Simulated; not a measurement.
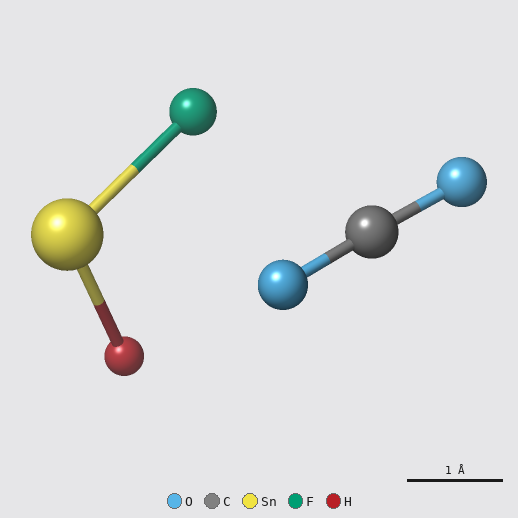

Starting geometry of the run.

Input file:

```yaml
crystal:
  periodic: [false, false, false]
  atoms:
    - {symbol: O, position_ang: [1.756512, -1.534574, 0.213202]}
    - {symbol: C, position_ang: [0.956772, -0.884772, 0.719146]}
    - {symbol: O, position_ang: [0.150261, -0.248461, 1.271387]}
    - {symbol: Sn, position_ang: [-1.101180, 1.562155, -0.262265]}
    - {symbol: F, position_ang: [0.408339, 0.881617, -1.323549]}
    - {symbol: H, position_ang: [-2.128704, 0.160135, -0.664021]}
basis:
  gaussian: {orbitals: def2-SVP}
hamiltonian: {xc: {name: revPBE}, dispersion: d3bjatm}
md: {timestep: 1 fs, n_steps: 20, ensemble: nve, temperature: 300, initial_velocities: maxwell_boltzmann, seed: 629}
```

It was started with:

```sh
dft run in.yaml --threads 2 --pin off --events-out ev --progress --plain --max-ram 4352MiB
```

Result (its end):

```
mean field -13689.74492190 eV, -503.0888466376 hartree, gradient 1.2e-5 eV, S^2 0.000000; 1 other end points of the search recorded, 0 dependent functions left out
the calculation of the forces begins
reference -13689.74496022 eV, -503.0888480456 hartree; 27, 27 occupied and 60, 60 virtual orbitals, 941 factors
md step    20: t =    20.00 fs  T =   221.6 K  F+E_penalty+E_count = -13690.02227793 eV  E_kin = 0.114585 eV  conserved = -13689.90769251 eV  (29 SCF iters, 3 dispersion substeps)
Total energy: -13690.02231625 eV, -503.0990406916 hartree
Atom 0 at     1.748818    -1.556186     0.263755 Å, force     1.729221    -1.273149    -0.987070 eV/Å
Atom 1 at     0.954832    -0.872794     0.731414 Å, force    -0.881667     0.468671     0.399932 eV/Å
Atom 2 at     0.118316    -0.237548     1.258107 Å, force    -0.753429     0.710971     0.563925 eV/Å
Atom 3 at    -1.102052     1.552828    -0.247045 Å, force     0.708568     0.466138    -0.350290 eV/Å
Atom 4 at     0.457919     0.936347    -1.464341 Å, force    -0.771637    -0.008732     0.574345 eV/Å
Atom 5 at    -2.308231     0.254126    -0.540684 Å, force    -0.031055    -0.363900    -0.200843 eV/Å
Dipole moment:    -0.191079     0.048965     0.432416 e Å
```

The run converged.

Time and hardware: the calculation behind this (6 atoms in its input) took 27 s of wall time on 2 threads of Arm Neoverse V2. The host was shared with other jobs. The program was a development build.
